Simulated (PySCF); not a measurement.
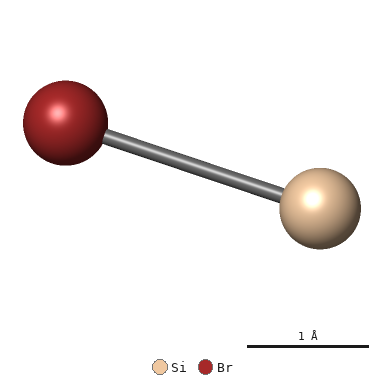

A diatomic species, drawn at its CCSD(T)/STO-3G (UHF) bond length. State: neutral, doublet. Singly occupied orbitals: π↑. Program: PySCF 2.14.0; non-relativistic.

Give the equilibrium distance and the harmonic wavenumber with CCSD(T)/STO-3G (UHF); HF/STO-3G (UHF); LC-wPBE/STO-3G (UKS); M06-2X/STO-3G (UKS); MP2/STO-3G (UHF); PBE/STO-3G (UKS); SCS-MP2/STO-3G (UHF).

The species is SiBr.

```csv
level,r_e (Å),ω_e (cm⁻¹)
CCSD(T)/STO-3G (UHF),2.242,502
HF/STO-3G (UHF),2.231,517
LC-wPBE/STO-3G (UKS),2.206,527
M06-2X/STO-3G (UKS),2.223,512
MP2/STO-3G (UHF),2.235,510
PBE/STO-3G (UKS),2.238,494
SCS-MP2/STO-3G (UHF),2.239,505
```

The run warned: fragment energies failed.
